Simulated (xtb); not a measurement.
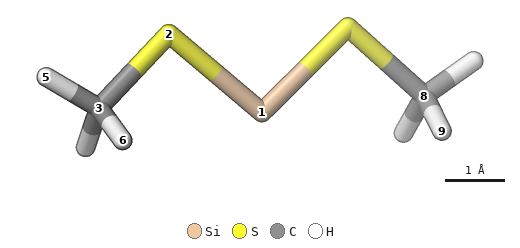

Figure 1. The input geometry (stick view, seen at a tilt; atoms are numbered from 1 in the order of the input). Bond lengths as drawn: C–H 1.09 Å, C–S 1.82 Å and S–Si 2.16 Å.

Geometry relaxation, with input and output: C₂H₆S₂Si (part 1 of 4)

The run: geometry relaxation of C₂H₆S₂Si (Si(SMe)2). Method and program: GFN2-xTB (xtb 6.7.1).

The geometry comes from this level: GFN2-xTB.

**Input (mol.xyz)**
```
11
start
Si    -0.00017    -0.01224    -0.26544
S      1.64004     0.02782     1.13942
C      2.99475     0.06599    -0.07994
H      2.94378    -0.80870    -0.72038
H      3.92219     0.05781     0.48343
H      2.93205     0.97297    -0.67323
S     -1.64282    -0.01588     1.13603
C     -2.99482    -0.06481    -0.08741
H     -2.95162     0.81419    -0.72219
H     -3.92307    -0.06948     0.47469
H     -2.92030    -0.96768    -0.68498
```

**File detailed.inp**
```
$chrg 0
$spin 0
$end
```

Run on 1 thread of Intel Xeon (Granite Rapids), 64 GiB of memory available, shared host.

Run as:
```bash
xtb mol.xyz -I detailed.inp --ohess vtight > out.txt 2> xtb.err
```

**Output**
```
* xtb version 6.7.1
   ID    Z sym.   atoms
    1   14 Si     1
    2   16 S      2, 7
    3    6 C      3, 8
    4    1 H      4-6, 9-11

           -------------------------------------------------
          |                Calculation Setup                |
           -------------------------------------------------

          program call               : xtb mol.xyz -I detailed.inp --ohess vtight
          coordinate file            : mol.xyz
          omp threads                :                     1

           -------------------------------------------------
          |                 G F N 2 - x T B                 |
           -------------------------------------------------

      * Hamiltonian:
        H0-scaling (s, p, d)           1.850000    2.230000    2.230000
        zeta-weighting                 0.500000
      * Dispersion:
        s8                             2.700000
        a1                             0.520000
        a2                             5.000000
        s9                             5.000000
      * Repulsion:
        kExp                           1.500000    1.000000
        rExp                           1.000000
      * Coulomb:
        alpha                          2.000000
        third order                    shell-resolved
        anisotropic                    true
        a3                             3.000000
        a5                             4.000000
        cn-shift                       1.200000
        cn-exp                         4.000000
        max-rad                        5.000000

          ...................................................
          :                      SETUP                      :
          :.................................................:
          :  # basis functions                  44          :
          :  # atomic orbitals                  41          :
          :  # shells                           19          :
          :  # electrons                        30          :
          :  max. iterations                   250          :
          :  Hamiltonian                  GFN2-xTB          :
          :  restarted?                      false          :
          :  GBSA solvation                  false          :
          :  PC potential                    false          :
          :  electronic temp.          300.0000000     K    :
          :  accuracy                    1.0000000          :
          :  -> integral cutoff          0.2500000E+02      :
          :  -> integral neglect         0.1000000E-07      :
          :  -> SCF convergence          0.1000000E-05 Eh   :
          :  -> wf. convergence          0.1000000E-03 e    :
          :  Broyden damping             0.4000000          :
          :  net charge                          0          :
          :  unpaired electrons                  0          :
          ...................................................

 iter      E             dE          RMSdq      gap      omega  full diag
   1    -15.6296111 -0.156296E+02  0.814E+00    2.48       0.0  T
   2    -15.6832077 -0.535967E-01  0.483E+00    2.16       1.0  T
   3    -15.6803370  0.287070E-02  0.295E+00    2.44       1.0  T
   4    -15.6849240 -0.458693E-02  0.152E+00    2.21       1.0  T
   5    -15.6850786 -0.154612E-03  0.120E+00    2.44       1.0  T
   6    -15.6889060 -0.382737E-02  0.353E-01    2.38       1.0  T
   7    -15.6895479 -0.641902E-03  0.132E-01    2.33       1.0  T
   8    -15.6896096 -0.617539E-04  0.393E-02    2.35       1.0  T
   9    -15.6896172 -0.764224E-05  0.786E-03    2.34       3.8  T
  10    -15.6896168  0.466911E-06  0.821E-03    2.34       3.7  T
  11    -15.6896173 -0.468417E-06  0.107E-03    2.34      28.1  T
  12    -15.6896173 -0.738540E-08  0.349E-04    2.34      86.4  T
  13    -15.6896173 -0.320012E-09  0.135E-04    2.34     224.1  T

   *** convergence criteria satisfied after 13 iterations ***

         #    Occupation            Energy/Eh            Energy/eV
      -------------------------------------------------------------
         1        2.0000           -0.7356666             -20.0185
       ...           ...                  ...                  ...
         9        2.0000           -0.4953707             -13.4797
        10        2.0000           -0.4757838             -12.9467
        11        2.0000           -0.4684015             -12.7459
        12        2.0000           -0.3982157             -10.8360
        13        2.0000           -0.3815351             -10.3821
        14        2.0000           -0.3666537              -9.9772
        15        2.0000           -0.3612091              -9.8290 (HOMO)
        16                         -0.2752081              -7.4888 (LUMO)
        17                         -0.2164639              -5.8903
        18                         -0.1983276              -5.3968
        19                         -0.1731072              -4.7105
        20                         -0.1554803              -4.2308
       ...                                ...                  ...
        41                          0.6084965              16.5580
      -------------------------------------------------------------
                  HL-Gap            0.0860010 Eh            2.3402 eV
             Fermi-level           -0.3182086 Eh           -8.6589 eV

 SCC (total)                   0 d,  0 h,  0 min,  0.007 sec
 SCC setup                      ...        0 min,  0.000 sec (  1.050%)
 Dispersion                     ...        0 min,  0.000 sec (  0.508%)
 classical contributions        ...        0 min,  0.000 sec (  0.180%)
 integral evaluation            ...        0 min,  0.001 sec ( 16.722%)
 iterations                     ...        0 min,  0.004 sec ( 50.979%)
 molecular gradient             ...        0 min,  0.002 sec ( 29.253%)
 printout                       ...        0 min,  0.000 sec (  1.165%)

         :::::::::::::::::::::::::::::::::::::::::::::::::::::
         ::                     SUMMARY                     ::
         :::::::::::::::::::::::::::::::::::::::::::::::::::::
         :: total energy             -15.555761215012 Eh    ::
         :: gradient norm              0.000887980451 Eh/a0 ::
         :: HOMO-LUMO gap              2.340207509068 eV    ::
         ::.................................................::
         :: SCC energy               -15.689633112034 Eh    ::
         :: -> isotropic ES            0.016119762201 Eh    ::
         :: -> anisotropic ES         -0.000029615299 Eh    ::
         :: -> anisotropic XC          0.005307600278 Eh    ::
         :: -> dispersion             -0.008073735776 Eh    ::
         :: repulsion energy           0.133871897021 Eh    ::
         :: add. restraining           0.000000000000 Eh    ::
         :: total charge               0.000000000000 e     ::
         :::::::::::::::::::::::::::::::::::::::::::::::::::::

      -----------------------------------------------------------
     |                   =====================                   |
     |                        A N C O P T                        |
     |                   =====================                   |
     |               Approximate Normal Coordinate               |
     |                Rational Function Optimizer                |
      -----------------------------------------------------------
      -----------------------------------------------------------
     |                   =====================                   |
     |                        A N C O P T                        |
     |                   =====================                   |
     |               Approximate Normal Coordinate               |
     |                Rational Function Optimizer                |
      -----------------------------------------------------------

          ...................................................
          :                      SETUP                      :
          :.................................................:
          :   optimization level         verytight          :
          :   max. optcycles                   220          :
          :   ANC micro-cycles                  20          :
          :   degrees of freedom                27          :
          :.................................................:
          :   RF solver                   davidson          :
          :   write xtbopt.log                true          :
          :   linear?                        false          :
          :   energy convergence         0.1000000E-06 Eh   :
          :   grad. convergence          0.2000000E-03 Eh/α :
          :   maxmium RF displ.          1.0000000          :
          :   Hlow (freq-cutoff)         0.1000000E-01      :
          :   Hmax (freq-cutoff)         5.0000000          :
          :   S6 in model hess.         20.0000000          :
          ...................................................

generating ANC from exact Hessian ...
Using Lindh-Hessian (1995)
 Shifting diagonal of input Hessian by    1.0379145981143204E-002
 Lowest  eigenvalues of input Hessian
    0.010000    0.000000    0.000000    0.000000    0.000000    0.000000
    0.000000    0.011227    0.011386    0.011496    0.012706    0.013178
    0.013591    0.060085    0.062126    0.072009    0.072218    0.131573
 Highest eigenvalues
    1.009251    1.012211    1.115648    1.116355    1.119180    1.120320

........................................................................
.............................. CYCLE    1 ..............................
........................................................................

 iter      E             dE          RMSdq      gap      omega  full diag
   1    -15.6896173 -0.156896E+02  0.561E-05    2.34       0.0  T
   2    -15.6896173 -0.406786E-12  0.300E-05    2.34    1005.1  T
   3    -15.6896173  0.155964E-11  0.369E-05    2.34     817.3  T
     SCC iter.                  ...        0 min,  0.001 sec
     gradient                   ...        0 min,  0.002 sec
 * total energy  :   -15.5557612 Eh     change       -0.5527845E-10 Eh
   gradient norm :     0.0008872 Eh/α   predicted     0.0000000E+00 (-100.00%)
   displ. norm   :     0.0146563 α      lambda       -0.2898607E-05
   maximum displ.:     0.0100042 α      in ANC's #1, #3, #7, ...

........................................................................
.............................. CYCLE    2 ..............................
........................................................................

 iter      E             dE          RMSdq      gap      omega  full diag
   1    -15.6898908 -0.156899E+02  0.273E-02    2.34       0.0  T
   2    -15.6898910 -0.169901E-06  0.164E-02    2.34       1.8  T
   3    -15.6898906  0.368257E-06  0.927E-03    2.34       3.3  T
   4    -15.6898911 -0.494686E-06  0.361E-03    2.34       8.3  T
   5    -15.6898912 -0.136931E-07  0.141E-03    2.34      21.4  T
   6    -15.6898912 -0.129099E-08  0.598E-04    2.34      50.4  T
   7    -15.6898912 -0.104187E-09  0.266E-04    2.34     113.4  T
     SCC iter.                  ...        0 min,  0.002 sec
     gradient                   ...        0 min,  0.002 sec
 * total energy  :   -15.5557613 Eh     change       -0.1160589E-06 Eh
   gradient norm :     0.0007591 Eh/α   predicted    -0.1447732E-05 (1147.41%)
   displ. norm   :     0.0114363 α      lambda       -0.2214725E-05
   maximum displ.:     0.0079355 α      in ANC's #1, #3, #2, ...

........................................................................
.............................. CYCLE    3 ..............................
........................................................................

 iter      E             dE          RMSdq      gap      omega  full diag
   1    -15.6898206 -0.156898E+02  0.185E-02    2.34       0.0  T
   2    -15.6898206 -0.596803E-07  0.107E-02    2.34       2.8  T
   3    -15.6898205  0.135230E-06  0.677E-03    2.34       4.5  T
   4    -15.6898207 -0.175781E-06  0.298E-03    2.34      10.1  T
   5    -15.6898207  0.988424E-09  0.145E-03    2.34      20.8  T
   6    -15.6898207 -0.307743E-08  0.558E-04    2.34      54.0  T
   7    -15.6898207 -0.237305E-09  0.273E-04    2.34     110.4  T
     SCC iter.                  ...        0 min,  0.002 sec
     gradient                   ...        0 min,  0.002 sec
 * total energy  :   -15.5557632 Eh     change       -0.1850852E-05 Eh
   gradient norm :     0.0001587 Eh/α   predicted    -0.1106123E-05 ( -40.24%)
   displ. norm   :     0.0077540 α      lambda       -0.3142723E-06
   maximum displ.:     0.0059126 α      in ANC's #3, #6, #5, ...

........................................................................
.............................. CYCLE    4 ..............................
........................................................................

 iter      E             dE          RMSdq      gap      omega  full diag
   1    -15.6897576 -0.156898E+02  0.109E-02    2.34       0.0  T
   2    -15.6897576 -0.153940E-07  0.683E-03    2.34       4.4  T
   3    -15.6897576  0.434776E-07  0.396E-03    2.34       7.6  T
   4    -15.6897576 -0.521367E-07  0.187E-03    2.34      16.1  T
   5    -15.6897576 -0.303048E-08  0.540E-04    2.34      55.8  T
   6    -15.6897576 -0.179272E-09  0.192E-04    2.34     156.9  T
     SCC iter.                  ...        0 min,  0.002 sec
     gradient                   ...        0 min,  0.002 sec
 * total energy  :   -15.5557635 Eh     change       -0.2989487E-06 Eh
   gradient norm :     0.0001386 Eh/α   predicted    -0.1561302E-06 ( -47.77%)
   displ. norm   :     0.0093927 α      lambda       -0.2193753E-06
   maximum displ.:     0.0063847 α      in ANC's #3, #6, #2, ...

........................................................................
.............................. CYCLE    5 ..............................
........................................................................

 iter      E             dE          RMSdq      gap      omega  full diag
   1    -15.6897493 -0.156897E+02  0.138E-02    2.34       0.0  T
   2    -15.6897493 -0.136198E-07  0.935E-03    2.34       3.2  T
   3    -15.6897493 -0.421200E-08  0.284E-03    2.34      10.6  T
   4    -15.6897493  0.769994E-08  0.155E-03    2.34      19.4  T
   5    -15.6897493 -0.110115E-07  0.458E-04    2.34      65.9  T
   6    -15.6897493 -0.600389E-09  0.202E-04    2.34     149.3  T
     SCC iter.                  ...        0 min,  0.002 sec
     gradient                   ...        0 min,  0.002 sec
 * total energy  :   -15.5557637 Eh     change       -0.2477908E-06 Eh
   gradient norm :     0.0001367 Eh/α   predicted    -0.1106688E-06 ( -55.34%)
   displ. norm   :     0.0090622 α      lambda       -0.1603869E-06
   maximum displ.:     0.0065126 α      in ANC's #6, #3, #4, ...
```

Cost: the xtb run behind this (11 atoms in its input) took 0.42 s of wall time on one thread of Intel Xeon 6975P-C (Granite Rapids). The machine was shared, so the time is rough.
